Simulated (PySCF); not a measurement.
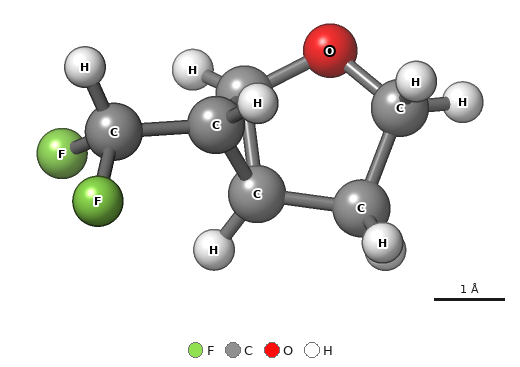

Fig. 1: The structure as given in the input (ball-and-stick view, seen at a tilt).

Run report: C$_{6}$H$_{8}$F$_{2}$O, NMR shielding calculation

- system: C$_{6}$H$_{8}$F$_{2}$O
- method: GIAO PBE0/pcSseg-1 NMR shielding, non-relativistic, gas phase (PySCF 2.14.0)

The geometry comes from this level: GFN2-xTB. Figures and captions count atoms from 1; the log counts them from 0 in places.

Input:
```
{"job": {"xc": "PBE0", "basis": "pcSseg-1", "kind": "nmr", "pop": false}, "charge": 0, "multiplicity": 1}
F      2.590482    -1.043802     0.755854
C      2.336869     0.041846    -0.015236
F      2.828027    -0.257869    -1.249281
C      0.866089     0.344550    -0.083836
C     -0.108972    -0.809495    -0.165704
C     -1.463930    -0.475939    -0.748378
C     -1.913374     0.735086     0.094844
O     -1.165826     0.725565     1.304570
C     -0.009970    -0.014186     1.095969
H      2.937827     0.877771     0.378404
H      0.653214     1.245461    -0.642788
H      0.269848    -1.815032    -0.253154
H     -2.136740    -1.323030    -0.612319
H     -1.424186    -0.226622    -1.807766
H     -2.970565     0.698791     0.364351
H     -1.726435     1.673445    -0.442298
H      0.430644    -0.364510     2.016858
```

The first line tells a small driver script what to run in PySCF; the rest is the geometry in Å.

Launch command:
```bash
OMP_NUM_THREADS=1 python <driver script> task.json out
```

What the program printed:
```
coarse grid: 14736 points
cycle   1  E = -507.5333231077  dE =  1.560e+00  |g| = 8.182e-01  |ddm| = 3.726e+00
cycle   2  E = -507.4250434961  dE =  1.083e-01  |g| = 1.178e+00  |ddm| = 1.424e+00
cycle   3  E = -507.6481074937  dE = -2.231e-01  |g| = 8.722e-02  |ddm| = 9.316e-01
cycle   4  E = -507.6492888718  dE = -1.181e-03  |g| = 4.450e-02  |ddm| = 1.067e-01
cycle   5  E = -507.6497147627  dE = -4.259e-04  |g| = 9.083e-03  |ddm| = 4.660e-02
cycle   6  E = -507.6497275836  dE = -1.282e-05  |g| = 3.723e-03  |ddm| = 9.581e-03
cycle   7  E = -507.6497300436  dE = -2.460e-06  |g| = 4.433e-04  |ddm| = 2.943e-03
final grid: 144640 points
cycle   8  E = -507.7288245337  dE = -5.619e-05  |g| = 1.232e-02  |ddm| = 4.098e-02
cycle   9  E = -507.7287916936  dE =  3.284e-05  |g| = 1.844e-02  |ddm| = 2.338e-02
cycle  10  E = -507.7288543581  dE = -6.266e-05  |g| = 1.261e-03  |ddm| = 1.418e-02
cycle  11  E = -507.7288546898  dE = -3.317e-07  |g| = 3.243e-04  |ddm| = 1.488e-03
cycle  12  E = -507.7288547090  dE = -1.918e-08  |g| = 1.021e-04  |ddm| = 3.909e-04
cycle  13  E = -507.7288547106  dE = -1.599e-09  |g| = 2.737e-05  |ddm| = 1.057e-04
cycle  14  E = -507.7288547107  dE = -1.156e-10  |g| = 7.163e-06  |ddm| = 2.592e-05
```

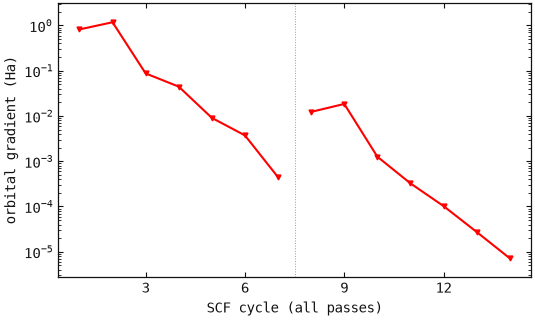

Fig. 2: Convergence of the self-consistent field: orbital gradient against the SCF cycle. The dotted line marks the change from a coarse to the final integration grid. The first 7 cycles use a coarse grid, the final grid takes over at cycle 8, and the field converges after 14 cycles in all.

```
converged SCF energy = -507.7288547107

GIAO shielding tensors (ppm)
atom      isotropic    diamagn.    paramagn.     s11        s22        s33       span
  0 F      323.414     474.889    -151.476    217.445    337.441    415.354    197.910
  1 C       66.620     234.333    -167.713     44.201     70.291     85.367     41.167
  2 F      302.254     471.623    -169.369    188.413    340.711    377.637    189.224
  3 C      160.935     255.903     -94.968    137.190    145.922    199.693     62.504
  4 C      166.584     250.987     -84.403    129.621    161.467    208.665     79.044
  5 C      155.474     246.396     -90.922    130.232    163.057    173.132     42.900
  6 C      117.587     245.968    -128.380     70.688    108.769    173.305    102.617
  7 O      289.757     395.496    -105.739    197.415    322.894    348.961    151.546
  8 C      121.735     248.506    -126.771     70.444    101.872    192.890    122.446
  9 H       25.304      26.429      -1.125     22.365     23.626     29.920      7.555
 10 H       30.595      32.542      -1.947     23.624     31.621     36.541     12.916
 11 H       29.815      32.237      -2.422     22.962     28.231     38.253     15.291
 12 H       29.463      29.402       0.061     24.140     26.528     37.723     13.583
 13 H       29.810      29.552       0.258     25.491     27.089     36.850     11.359
 14 H       27.471      27.871      -0.400     22.423     25.731     34.260     11.837
 15 H       28.129      29.709      -1.580     23.884     25.778     34.725     10.841
 16 H       27.809      31.678      -3.868     21.453     27.676     34.299     12.846
```

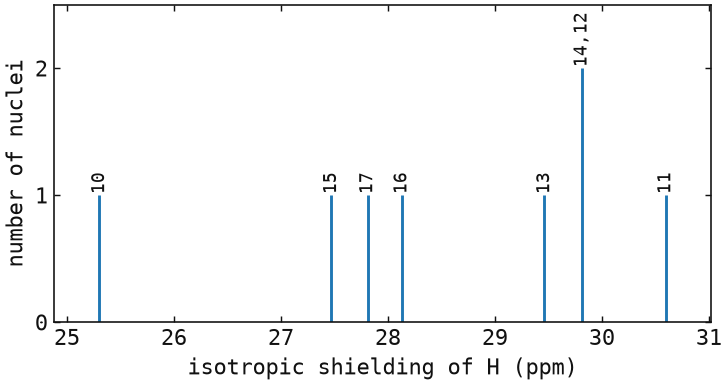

Fig. 3: Isotropic shieldings of the hydrogen nuclei in this fixed geometry, labelled by atom number; shielding grows to the right, so chemical shift grows to the left. The least shielded is H10 (25.3 ppm), the most shielded H11 (30.6 ppm).

Key numbers:

```json
{"quantity": "outcome", "value": "converged"}
{"quantity": "total energy", "value": "−507.728855 hartree"}
{"quantity": "HOMO", "value": "−7.08 eV"}
{"quantity": "LUMO", "value": "1.35 eV"}
{"quantity": "dipole moment", "value": "1.74 D"}
{"quantity": "isotropic shielding, F", "value": "302.3 to 323.4 ppm"}
{"quantity": "isotropic shielding, C", "value": "66.6 to 166.6 ppm"}
{"quantity": "isotropic shielding, O", "value": "289.8 ppm"}
{"quantity": "isotropic shielding, H", "value": "25.3 to 30.6 ppm"}
{"quantity": "hardware", "value": "1 CPU thread, shared host"}
{"quantity": "wall time", "value": "24 s"}
{"quantity": "peak memory", "value": "0.94 GiB"}
```

Hardware: one thread of AMD EPYC 7B13. The machine was shared with other jobs.
